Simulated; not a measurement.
BH$_{3}$S$_{3}$: several calculations on one system

**1. Relaxation**

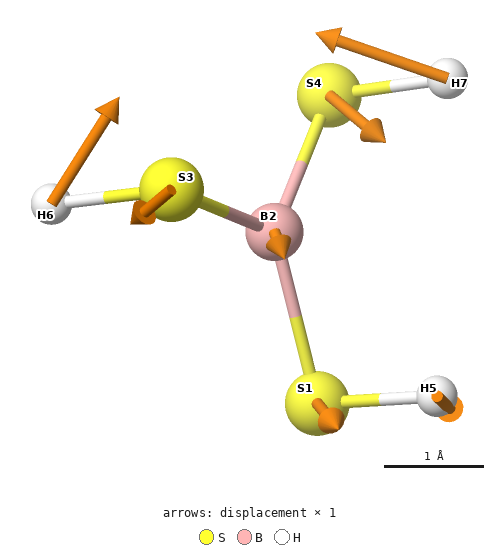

A relaxation of BH$_{3}$S$_{3}$. The starting structure is drawn; orange arrows show the displacements, at their true length. The two geometries are superimposed by the best rigid fit.

The picture is a ball-and-stick view, seen at a tilt.

The run was meant to prepare an end point of a later path (torsion) calculation, from a guessed geometry; whether the relaxed structure still is that end point isn't judged here.

Theory: RKS PBE0-D4/def2-SVP.

Input
```yaml
crystal:
  periodic: [false, false, false]
  atoms:
    - { symbol: S, position_ang: [-0.9433, 1.5601, 0.1278] }
    - { symbol: B, position_ang: [0.1446, 0.1072, 0.0563] }
    - { symbol: S, position_ang: [0.3246, -0.9723, 1.5663] }
    - { symbol: S, position_ang: [1.1459, -0.2957, -1.5313] }
    - { symbol: H, position_ang: [-2.0937, 0.833, -0.3218] }
    - { symbol: H, position_ang: [1.4396, -0.186, 2.0399] }
    - { symbol: H, position_ang: [0.0435, -1.1143, -1.9828] }
basis:
  gaussian: { orbitals: def2-SVP }
hamiltonian:
  xc: pbe0
  dispersion: d4
relax:
  f_tol: 0.015
  max_steps: 40
output:
  orbitals: {}
```

Launched with:
```bash
dft run input.yaml --threads 1 --pin off --max-ram 2048MiB --backend cpu --events-out ev --progress --plain --runs-dir out
```

Question: Atoms of which element are displaced furthest, and by how much?

Answer: Hydrogen: up to 1.42 Å, against 0.91 Å for sulfur.

Question: What did the optimiser do to the structure, and how much energy did it gain?

Answer: The atom that moves furthest after the best rigid fit is H7 (1.42 Å). Largest moves by element: H 1.42 Å, S 0.91 Å, B 0.36 Å. Near-neighbour distances that change, for instance: B2–S4 1.920 → 1.807 Å, S3–H6 1.444 → 1.349 Å, S4–H7 1.445 → 1.350 Å, S1–H5 1.433 → 1.351 Å. Bond angles that change, for instance: B2–S4–H7 88.8° → 98.7°, S3–B2–S4 119.9° → 126.3°, B2–S3–H6 91.4° → 97.8°. Among other motions, groups turn about S1–B2 by about 85°, B2–S4 by about 85°, B2–S3 by about 85°. Over 16 accepted moves (17 points after the start) the energy falls by 2.092 eV. The largest force component goes from 1.9 to 0.014 eV/Å. The line search rejected the trial step at point 12 of the run, counted from 0. The run took of the order of 50 core-seconds on a shared host.

**2. Relaxation**

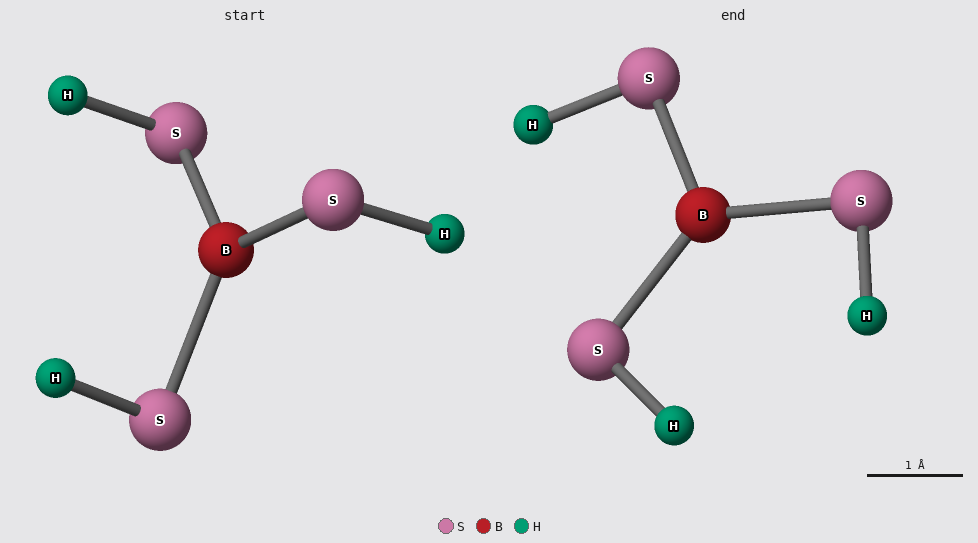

The structure of BH$_{3}$S$_{3}$ before (left) and after (right) a relaxation, at one scale.

The picture is a ball-and-stick view, seen at a tilt.

The run was meant to prepare an end point of a later path (torsion) calculation, from a guessed geometry; whether the relaxed structure still is that end point isn't judged here.

Computed with RKS PBE0-D4/def2-SVP. Set-up: no spin polarisation; force threshold 0.015 eV/Å; at most 40 steps.

What changed between the two?

Answer. Over 19 accepted moves (20 points after the start) the energy falls by 202.1 kJ/mol. The largest force component goes from 1.8 to 0.0052 eV/Å. The line search rejected the trial step at point 12 of the run, counted from 0. The atom that moves furthest after the best rigid fit is an H atom (1.46 Å). By element the largest moves are H 1.46 Å, S 0.94 Å, B 0.39 Å. Some distances before and after: B–S 1.920 → 1.808 Å, H–S 1.445 → 1.350 Å, B–S 1.865 → 1.810 Å, B–S 1.816 → 1.809 Å. Among the angles between lasting bonds that change: B–S–H 88.8° → 98.8°, S–B–S 120.9° → 126.4°, B–S–H 91.4° → 96.9°. Among other motions, groups turn about B–S by about 90°, B–S by about 90°, B–S by about 90°.

**3. Path**

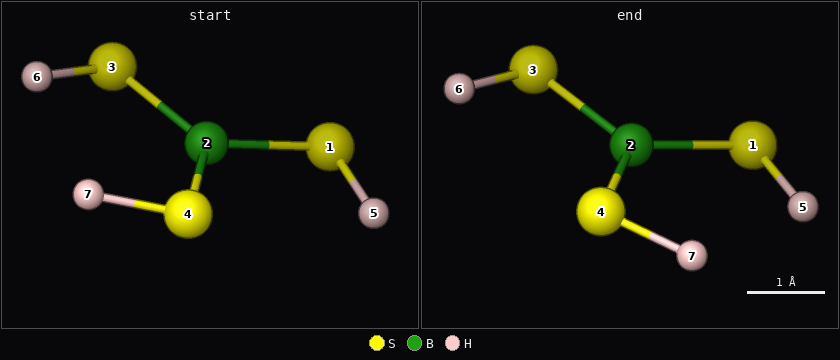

The two relaxed end points of a path for BH3S3. The picture is a ball-and-stick view, seen from a free direction.

All numbers below come from an electronic-structure code, RKS PBE0-D4/def2-SVP.

Set-up: 5 movable images; climbing image; force threshold 0.05 eV/Å; iteration limit 55.

Start:
```xyz
7

S    -1.5023    1.3970    0.4125
B    -0.1778    0.1837    0.1944
S     0.5987   -0.3848    1.7251
S     0.2490   -0.3404   -1.4819
H    -1.8512    1.4938   -0.8886
H     1.5502   -1.1626    1.1688
H     1.1945   -1.2546   -1.1759
```

End:
```xyz
7

S    -1.3732    1.2226    0.2459
B    -0.0042    0.0431    0.3250
S     0.6210   -0.2931    1.9904
S     0.7670   -0.8008   -1.0757
H    -1.5506    1.2072   -1.0911
H     1.5813   -1.1716    1.6295
H     0.0200   -0.2755   -2.0696
```

Q: What barrier does the band find between them, and by what path?

A: The barrier is about 0.287 eV in both directions, with image 3 at the top; the ends have the same energy. The motion is a rotation about the B2–S4 bond by about 185°. No bond forms or breaks between the ends. Among the angles between lasting bonds that change up to the highest image: B2–S4–H7 98.7° → 93.1°, S3–B2–S4 126.3° → 121.8°. The band converged in 13 iterations. The largest component of the band force went from 180 to 0.0081 eV/Å. The climbing image converged on the top of the path. Its vibrational analysis gives one imaginary mode (321i cm⁻¹), as a transition state must have.

Energies of the converged images:

| image | path (Å) | E (eV) |
| --- | --- | --- |
| 0 | 0.00 | 0.000 |
| 1 | 0.57 | 0.021 |
| 2 | 1.13 | 0.177 |
| 3 | 1.70 | 0.287 |
| 4 | 2.24 | 0.187 |
| 5 | 2.77 | 0.031 |
| 6 | 3.31 | 0.000 |

The geometry at the top of the path:

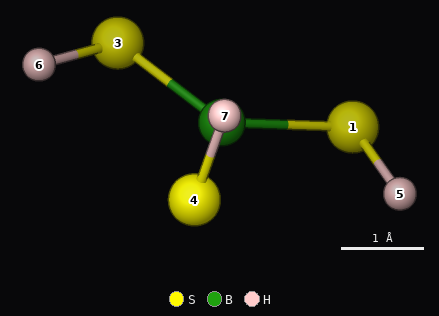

The run took of the order of 3 core-minutes on a shared host.
